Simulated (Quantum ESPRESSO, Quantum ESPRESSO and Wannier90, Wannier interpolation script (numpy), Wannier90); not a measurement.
## 2H SnSe2 monolayer: intrinsic spin Hall effect

How well does 2H SnSe2 monolayer turn a charge current into a spin current?

Method: PBE, plane waves, spinors with spin–orbit coupling; Wannier interpolation, in Quantum ESPRESSO and Wannier90.

### 1. Starting point

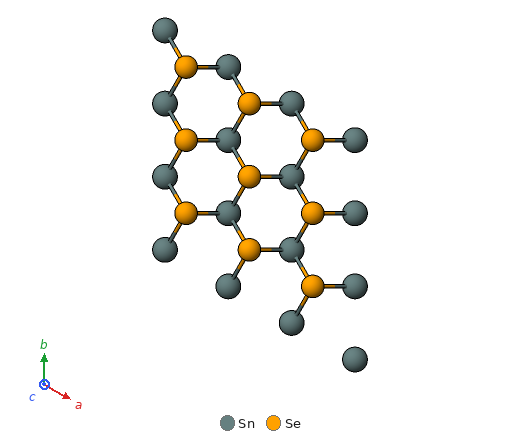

Start, viewed from above; tin teal, selenium orange. 3×3×1 cells are drawn. Bonds to atoms that aren't drawn are left out. Some periodic images of atoms are drawn too.

The cell holds 3 atoms: 1 Sn and 2 Se. Cell: a = 3.300 Å, b = 3.300 Å, c = 16.350 Å, α = 90.0°, β = 90.0°, γ = 120.0°. own sheet built from covalent radii, 13 A of vacuum; start for a relaxation. Vacuum lies along c.

As a file:

```cif
data_structure
_symmetry_space_group_name_H-M 'P 1'
_symmetry_Int_Tables_number 1
_cell_length_a 3.2997
_cell_length_b 3.2997
_cell_length_c 16.3500
_cell_angle_alpha 90.000
_cell_angle_beta 90.000
_cell_angle_gamma 120.000
_cell_volume 154.17
loop_
_atom_site_label
_atom_site_type_symbol
_atom_site_fract_x
_atom_site_fract_y
_atom_site_fract_z
_atom_site_occupancy
Sn1 Sn 0.00000 0.00000 0.50000 1
Se2 Se 0.33333 0.66667 0.60258 1
Se3 Se 0.33333 0.66667 0.39742 1
```

 

### 2. Coarse relaxation

The built sheet is only a guess, so atoms and in-plane cell are relaxed first, cheaply: no spin–orbit coupling and a coarse mesh. The height of the cell is held.

Contents of relax.in:

```
&control
  calculation = 'vc-relax', prefix = 'w', outdir = './tmp', pseudo_dir = './pseudo', forc_conv_thr = 2e-03, etot_conv_thr = 1e-5, nstep = 45
/
&system
  ibrav = 0, nat = 3, ntyp = 2
  ecutwfc = 77
  occupations = 'smearing', smearing = 'fd', degauss = 0.003675
/
&electrons
  conv_thr = 1e-09, mixing_beta = 0.4, electron_maxstep = 100
/
&ions
/
&cell
  cell_dofree = '2Dxy', press_conv_thr = 2.0
/
CELL_PARAMETERS angstrom
 3.2996600000 0.0000000000 0.0000000000
 -1.6498300000 2.8575890000 0.0000000000
 0.0000000000 0.0000000000 16.3500000000
ATOMIC_SPECIES
 Sn 1.0 Sn.upf
 Se 1.0 Se.upf
ATOMIC_POSITIONS crystal
 Sn 0.0000000000 0.0000000000 0.5000000000
 Se 0.3333333300 0.6666666700 0.6025848200
 Se 0.3333333300 0.6666666700 0.3974151800
K_POINTS automatic
 6 6 1 0 0 0
```

Run with:

```
> OMP_NUM_THREADS=1 mpirun -n 4 pw.x -nk 4 -in relax.in > relax.out
```

The program printed:

```text
[excerpt: banner, timings and solver notes left out]
Program PWSCF v.7.5 starts
     bravais-lattice index     =            0
     lattice parameter (alat)  =       6.2355  a.u.
     unit-cell volume          =    1040.3592 (a.u.)^3
     number of atoms/cell      =            3
     number of atomic types    =            2
     number of electrons       =        46.00
     number of Kohn-Sham states=           28
[...]
Called by electrons:
     Called by c_bands:
     Called by *egterg:
     Called by h_psi:
                                        0.00s GPU  (     775 calls)
     General routines
     Parallel routines
=------------------------------------------------------------------------------=
   JOB DONE.
=------------------------------------------------------------------------------=
=------------------------------------------------------------------------------=
   JOB DONE.
=------------------------------------------------------------------------------=
[key lines of the parts left out:]
!    total energy              =    -642.55181227 Ry
the Fermi energy is     1.0450 ev
convergence has been achieved in  11 iterations
```

Run time: 91 s. Hardware: 4 MPI ranks of Arm Neoverse V2, shared host.

Over 9 geometries the lattice constant goes from 3.300 to 3.555 Å and the thickness between the outer atoms from 3.35 to 3.57 Å; the total force ends at 0.0021 eV/Å.

### 3. Relaxation

A finer mesh and a tighter force limit carry the relaxation on; a new start also renews the basis for the changed cell.

Contents of relax.in:

```
&control
  calculation = 'vc-relax', prefix = 'w', outdir = './tmp', pseudo_dir = './pseudo', forc_conv_thr = 4e-04, etot_conv_thr = 1e-5, nstep = 45
/
&system
  ibrav = 0, nat = 3, ntyp = 2
  ecutwfc = 77
  occupations = 'smearing', smearing = 'fd', degauss = 0.003675
/
&electrons
  conv_thr = 1e-09, mixing_beta = 0.4, electron_maxstep = 100
/
&ions
/
&cell
  cell_dofree = '2Dxy', press_conv_thr = 0.5
/
CELL_PARAMETERS angstrom
 3.5553453288 0.0000000000 0.0000000000
 -1.7776726644 3.0790193740 0.0000000000
 0.0000000000 0.0000000000 16.3500000000
ATOMIC_SPECIES
 Sn 1.0 Sn.upf
 Se 1.0 Se.upf
ATOMIC_POSITIONS crystal
 Sn -0.0000000000 -0.0000000000 0.5000000000
 Se 0.3333333333 0.6666666667 0.6091431179
 Se 0.3333333333 0.6666666667 0.3908568821
K_POINTS automatic
 7 7 1 0 0 0
```

The program printed:

```text
[excerpt: banner, timings and solver notes left out]
[banner, memory and clock lines left out]
     bravais-lattice index     =            0
     lattice parameter (alat)  =       6.7186  a.u.
     unit-cell volume          =    1207.8377 (a.u.)^3
     number of atoms/cell      =            3
     number of atomic types    =            2
     number of electrons       =        46.00
     number of Kohn-Sham states=           28
[...]
total   stress  (Ry/bohr**3)                   (kbar)     P=        6.75
   0.00007625  -0.00000000   0.00000000           11.22       -0.00        0.00
  -0.00000000   0.00007625   0.00000000           -0.00       11.22        0.00
  -0.00000000   0.00000000  -0.00001491           -0.00        0.00       -2.19
     XML data file, charge density, pseudopotentials, collected wavefunctions
                                        0.00s GPU  (     760 calls)
                                        0.00s GPU  (     760 calls)
[key lines of the parts left out:]
!    total energy              =    -642.57094171 Ry
the Fermi energy is     0.2811 ev
convergence has been achieved in  12 iterations
```

It took 1.9 min on 4 MPI ranks.

Over 10 geometries the lattice constant goes from 3.555 to 3.713 Å and the thickness between the outer atoms from 3.57 to 3.48 Å; the total force ends at 4.0e-4 eV/Å.

### 4. Self-consistent run

A spin Hall current needs spin–orbit coupling here, so the states are spinors from the start. The run fixes the density and the energy scale for the windows of the Wannier step.

Contents of scf.in:

```
&control
  calculation = 'scf', prefix = 'w', outdir = './tmp', pseudo_dir = './pseudo'
/
&system
  ibrav = 0, nat = 3, ntyp = 2
  ecutwfc = 58
  occupations = 'smearing', smearing = 'fd', degauss = 0.003675
  nbnd = 57
  noncolin = .true., lspinorb = .true.
/
&electrons
  conv_thr = 1e-09, mixing_beta = 0.4, mixing_mode = 'local-TF', electron_maxstep = 100
/
CELL_PARAMETERS angstrom
 3.71261882 0.00000000 0.00000000
 -1.85630941 3.21522221 0.00000000
 0.00000000 0.00000000 16.35000000
ATOMIC_SPECIES
 Sn 1.0 Sn.upf
 Se 1.0 Se.upf
ATOMIC_POSITIONS crystal
 Sn 0.00000000 0.00000000 0.50000000
 Se 0.33333333 0.66666667 0.60655411
 Se 0.33333333 0.66666667 0.39344589
K_POINTS automatic
 7 7 1 0 0 0
```

Run with:

```
> OMP_NUM_THREADS=1 mpirun -n 4 pw.x -nk 4 -in scf.in > scf.out
```

The program printed:

```text
[excerpt: banner, timings and solver notes left out]
[banner, memory and clock lines left out]
     bravais-lattice index     =            0
     lattice parameter (alat)  =       7.0158  a.u.
     unit-cell volume          =    1317.0605 (a.u.)^3
     number of atoms/cell      =            3
     number of atomic types    =            2
     number of electrons       =        46.00
     number of Kohn-Sham states=           57
     kinetic-energy cutoff     =      58.0000  Ry
     charge density cutoff     =     232.0000  Ry
     scf convergence threshold =      1.0E-09
     mixing beta               =       0.4000
     number of iterations used =            8  local-TF  mixing
     Exchange-correlation= PBE
                           (   1   4   3   4   0   0   0)
     Non magnetic calculation with spin-orbit
     celldm(1)=   7.015833  celldm(2)=   0.000000  celldm(3)=   0.000000
     celldm(4)=   0.000000  celldm(5)=   0.000000  celldm(6)=   0.000000
     crystal axes: (cart. coord. in units of alat)
               a(1) = (   1.000000   0.000000   0.000000 )
               a(2) = (  -0.500000   0.866025   0.000000 )
               a(3) = (   0.000000   0.000000   4.403899 )
     reciprocal axes: (cart. coord. in units 2 pi/alat)
               b(1) = (  1.000000  0.577350 -0.000000 )
               b(2) = (  0.000000  1.154701  0.000000 )
               b(3) = (  0.000000 -0.000000  0.227071 )
     PseudoPot. # 1 for Sn read from file:
     ./pseudo/Sn.upf
     Pseudo is Norm-conserving + core correction, Zval = 14.0
     Generated using ONCVPSP code by D. R. Hamann
     PseudoPot. # 2 for Se read from file:
     ./pseudo/Se.upf
     Pseudo is Norm-conserving + core correction, Zval = 16.0
     Generated using ONCVPSP code by D. R. Hamann
     atomic species   valence    mass     pseudopotential
     Sn               14.00     1.00000     Sn( 1.00)
     Se               16.00     1.00000     Se( 1.00)
     12 Sym. Ops. (no inversion) found
   Cartesian axes
     site n.     atom                  positions (alat units)
         1        Sn     tau(   1) = (   0.0000000   0.0000000   2.2019497  )
         2        Se     tau(   2) = (  -0.0000000   0.5773503   2.6712033  )
         3        Se     tau(   3) = (  -0.0000000   0.5773503   1.7326961  )
     number of k points=     8  Fermi-Dirac smearing, width (Ry)=  0.0037
                       cart. coord. in units 2pi/alat
        k(    1) = (   0.0000000   0.0000000   0.0000000), wk =   0.0204082
[... cut ...]
   -46.8708 -46.8707 -46.8691 -46.8691 -46.8335 -46.8335 -46.8233 -46.8233
   -46.8179 -46.8178 -46.8117 -46.8117 -22.1469 -22.1440 -22.0944 -22.0917
   -21.1258 -21.1196 -21.0758 -21.0718 -21.0538 -21.0508 -13.2075 -13.2064
   -12.1384 -12.1372  -6.4898  -6.4834  -2.9959  -2.9720  -2.3551  -2.3276
    -1.8338  -1.8221  -1.0363  -1.0067  -0.3488  -0.2981   1.7692   1.9022
     3.6599   3.7330   4.3461   4.4471   5.6285   5.6903   6.0041   6.0266
     6.3300
          k = 0.1429 0.4124 0.0000 (  9821 PWs)   bands (ev):
   -47.7476 -47.7476 -47.7445 -47.7445 -47.7087 -47.7087 -47.6960 -47.6959
   -46.8636 -46.8636 -46.8608 -46.8607 -46.8283 -46.8283 -46.8223 -46.8223
   -46.8118 -46.8117 -46.7972 -46.7972 -22.1439 -22.1377 -22.0979 -22.0916
   -21.1233 -21.1108 -21.0841 -21.0759 -21.0493 -21.0444 -12.6240 -12.6200
   -11.7419 -11.7390  -6.8969  -6.8788  -3.6511  -3.6443  -3.4412  -3.4012
    -2.7441  -2.7006  -1.0601  -0.9651  -0.5800  -0.5760   1.0831   1.2112
     3.1694   3.1966   4.6788   4.8757   5.3897   5.4506   6.8490   6.8704
     7.1450
          k = 0.1429 0.5774 0.0000 (  9794 PWs)   bands (ev):
   -47.7420 -47.7420 -47.7388 -47.7387 -47.7044 -47.7044 -47.6936 -47.6936
   -46.8574 -46.8574 -46.8547 -46.8546 -46.8251 -46.8251 -46.8203 -46.8203
   -46.8067 -46.8067 -46.7925 -46.7925 -22.1425 -22.1350 -22.0996 -22.0916
   -21.1224 -21.1077 -21.0875 -21.0775 -21.0462 -21.0412 -12.2945 -12.2877
   -11.5422 -11.5383  -7.2692  -7.2448  -3.9342  -3.8943  -3.8524  -3.8388
    -2.9038  -2.8206  -1.2769  -1.1897  -0.3788  -0.3571   0.5864   0.7142
     2.8963   2.9275   4.7769   4.9565   5.1289   5.1800   7.4178   7.4260
     7.5882
          k = 0.2857 0.4949 0.0000 (  9804 PWs)   bands (ev):
   -47.7467 -47.7467 -47.7386 -47.7385 -47.7092 -47.7092 -47.6937 -47.6937
   -46.8627 -46.8627 -46.8547 -46.8546 -46.8265 -46.8265 -46.8189 -46.8188
   -46.8134 -46.8134 -46.7957 -46.7957 -22.1431 -22.1323 -22.1016 -22.0901
   -21.1202 -21.0982 -21.0941 -21.0787 -21.0515 -21.0424 -12.2269 -12.2166
   -11.4988 -11.4929  -7.1324  -7.0918  -4.1579  -4.1261  -3.6886  -3.5634
    -3.3351  -3.2476  -2.0730  -1.9223  -0.3284  -0.3073   0.9386   1.0971
     2.6115   2.6736   5.5131   5.8641   5.8783   5.9032   8.1150   8.1441
     8.1686
     the Fermi energy is     0.2900 ev
!    total energy              =    -642.06818985 Ry
     estimated scf accuracy    <          2.5E-10 Ry
     smearing contrib. (-TS)   =      -0.00074322 Ry
     internal energy E=F+TS    =    -642.06744663 Ry
     The total energy is F=E-TS. E is the sum of the following terms:
     one-electron contribution =   -1784.81592019 Ry
     hartree contribution      =     893.29001854 Ry
     xc contribution           =    -140.69744588 Ry
     ewald contribution        =     390.15590090 Ry
     convergence has been achieved in  12 iterations
     XML data file, charge density, pseudopotentials, collected wavefunctions
                                        0.00s GPU  (     123 calls)
                                        0.00s GPU  (     123 calls)
```

It took 51 s on 4 MPI ranks.

Numbers from this step:

```yaml
fermi_energy: 0.29 eV
```

The run, held to time reversal, converged; its Fermi energy lies at 0.29 eV on this program's zero.

### 5. Reference path

A path that lies mostly off the mesh serves as the test of the interpolation.

Contents of bands.in:

```
&control
  calculation = 'bands', prefix = 'w', outdir = './tmp', pseudo_dir = './pseudo', verbosity = 'low'
/
&system
  ibrav = 0, nat = 3, ntyp = 2
  ecutwfc = 58
  occupations = 'smearing', smearing = 'fd', degauss = 0.003675
  nbnd = 57
  noncolin = .true., lspinorb = .true.
/
&electrons
  conv_thr = 1e-09, mixing_beta = 0.4, mixing_mode = 'local-TF', electron_maxstep = 100, diago_full_acc = .true.
/
CELL_PARAMETERS angstrom
 3.71261882 0.00000000 0.00000000
 -1.85630941 3.21522221 0.00000000
 0.00000000 0.00000000 16.35000000
ATOMIC_SPECIES
 Sn 1.0 Sn.upf
 Se 1.0 Se.upf
ATOMIC_POSITIONS crystal
 Sn 0.00000000 0.00000000 0.50000000
 Se 0.33333333 0.66666667 0.60655411
 Se 0.33333333 0.66666667 0.39344589
K_POINTS crystal_b
4
 0.00000000 0.00000000 0.00000000 10
 0.50000000 -0.00000000 0.00000000 10
 0.33333333 0.33333333 0.00000000 10
 0.00000000 0.00000000 0.00000000 10
```

Run with:

```
> OMP_NUM_THREADS=1 mpirun -n 4 pw.x -nk 4 -in bands.in > bands.out
```

The program printed:

```text
[excerpt: banner, timings and solver notes left out]
[banner, memory and clock lines left out]
     bravais-lattice index     =            0
     lattice parameter (alat)  =       7.0158  a.u.
     unit-cell volume          =    1317.0605 (a.u.)^3
     number of atoms/cell      =            3
     number of atomic types    =            2
     number of electrons       =        46.00
     number of Kohn-Sham states=           57
     kinetic-energy cutoff     =      58.0000  Ry
     charge density cutoff     =     232.0000  Ry
     Exchange-correlation= PBE
[...]
-46.8903 -46.8903 -46.8863 -46.8863 -46.8372 -46.8372 -46.8353 -46.8353
   -46.8256 -46.8256 -46.8250 -46.8250 -22.1524 -22.1524 -22.0911 -22.0911
   -21.1339 -21.1339 -21.0630 -21.0630 -21.0576 -21.0576 -13.7854 -13.7854
   -12.5770 -12.5770  -6.4904  -6.4904  -1.8389  -1.8389  -0.5761  -0.5761
    -0.2951  -0.2951   0.1215   0.1215   0.4689   0.4689   0.9439   0.9439
     3.8638   3.8638   4.4314   4.4314   4.7845   4.7845   5.1327   5.1327
     5.8059
     XML data file, pseudopotentials, collected wavefunctions
                                        0.00s GPU  (     367 calls)
                                        0.00s GPU  (     367 calls)
```

Run time: 2.3 min. Hardware: 4 MPI ranks; 9.2 min of CPU time.

### 6. States on the Wannier mesh

This interface needs every point of a uniform mesh, without symmetry, and many empty states for the outer window.

Contents of nscf.in:

```
&control
  calculation = 'nscf', prefix = 'w', outdir = './tmp', pseudo_dir = './pseudo', verbosity = 'low'
/
&system
  ibrav = 0, nat = 3, ntyp = 2
  ecutwfc = 58
  occupations = 'smearing', smearing = 'fd', degauss = 0.003675
  nbnd = 111
  noncolin = .true., lspinorb = .true.
  nosym = .true., noinv = .true.
/
&electrons
  conv_thr = 1e-09, mixing_beta = 0.4, mixing_mode = 'local-TF', electron_maxstep = 100, diago_full_acc = .true.
/
CELL_PARAMETERS angstrom
 3.71261882 0.00000000 0.00000000
 -1.85630941 3.21522221 0.00000000
 0.00000000 0.00000000 16.35000000
ATOMIC_SPECIES
 Sn 1.0 Sn.upf
 Se 1.0 Se.upf
ATOMIC_POSITIONS crystal
 Sn 0.00000000 0.00000000 0.50000000
 Se 0.33333333 0.66666667 0.60655411
 Se 0.33333333 0.66666667 0.39344589
K_POINTS crystal
16
 0.0000000000 0.0000000000 0.0000000000 0.06250000
 0.0000000000 0.2500000000 0.0000000000 0.06250000
 0.0000000000 0.5000000000 0.0000000000 0.06250000
 ... (the rest of the uniform mesh)
```

Run with:

```
> OMP_NUM_THREADS=1 mpirun -n 4 pw.x -nk 4 -in nscf.in > nscf.out
```

The program printed:

```text
[excerpt: banner, timings and solver notes left out]
[banner, memory and clock lines left out]
     bravais-lattice index     =            0
     lattice parameter (alat)  =       7.0158  a.u.
     unit-cell volume          =    1317.0605 (a.u.)^3
     number of atoms/cell      =            3
     number of atomic types    =            2
     number of electrons       =        46.00
     number of Kohn-Sham states=          111
     kinetic-energy cutoff     =      58.0000  Ry
     charge density cutoff     =     232.0000  Ry
[...]
11.4061  11.4085  11.4955  11.4963  12.3382  12.3593  12.5785  12.5820
    12.7874  12.8125  12.8829  12.8859  13.2183  13.2484  14.6394  14.6778
    14.9126  14.9150  15.1186  15.1413  15.7134  15.7154  15.8301  15.9074
    15.9754  15.9825  16.0573  16.0629  16.2065  16.2308  17.2764  17.2807
    17.5212  17.5357  18.0180  18.0258  18.5517  18.5525  19.0864
     the Fermi energy is     0.1959 ev
     (compare with:     0.2900 eV, computed in scf)
     XML data file, pseudopotentials, collected wavefunctions
                                        0.00s GPU  (     308 calls)
                                        0.00s GPU  (     308 calls)
```

Wall time 3.6 min (4 MPI ranks); 14 min of CPU time.

### 7. Overlaps, projections and spin matrices

Overlaps between neighbouring points give spreads and the position operator; the spin matrices serve the spin current.

Contents of pw2wan.in:

```
&inputpp
  outdir = './tmp', prefix = 'w', seedname = 'w'
  write_mmn = .true., write_amn = .true., write_spn = .true., spn_formatted = .true.
/
```

Run with:

```
> OMP_NUM_THREADS=1 mpirun -n 4 pw2wannier90.x -in pw2wan.in > pw2wannier90.out
```

The program printed:

```text
[excerpt: banner, timings and solver notes left out]
[banner, memory and clock lines left out]
     Reading nscf_save data
     ./tmp/w.save/
     IMPORTANT: XC functional enforced from input :
     Exchange-correlation= PBE
                           (   1   4   3   4   0   0   0)
     Any further DFT definition will be discarded
     Please, verify this is what you really want
     Reading collected, re-writing distributed wavefunctions
      Spin CASE ( non-collinear )
  Wannier mode is: standalone
  -----------------
  *** Reading nnkp
  -----------------
[...]
0.000000    0.000000    2.201950  1  1  1    1.000000
[... cut ...]
  *** Compute  A projections
  Number of local k points =       16
  AMN calculated
  ---------------
  *** Compute  M
  ---------------
  Number of local k points =       16
  MMN calculated
  ------------------
  *** Compute  Spin
  ------------------
  Number of local k points =       16
  SPIN calculated
  *** Orbital terms are not computed
  *** SHC terms are not computed
  ----------------
  *** Write bands
  ----------------
  *** Plot info is not printed
  *** Parity info is not printed
  ------------
  *** Stop pp
  ------------
     Internal routines:
     Internal routines:
```

The job ended after 21 s (4 MPI ranks; 84 s of CPU time).

(Continued in part 2 of 3.)

[Logs and program files are shortened in this print: banners, set-up blocks, solver, clock and traceback lines can be left out without a mark of their own.]

[Logs are printed without paths, hosts, clocks, repeated set-up lines and the standing remarks that a program may print on its own settings, such as how far it seeks lower states.]

[Hosts, paths, dates, database ids (printed as entryN), source tags and the programs' standing remarks are cut or masked in the printed files.]

[Where a cell is said to come from a database of computed structures, the database is the Materials Project.]

[Lattice constants of own cells that a recipe calls measured were typed without a cited source.]
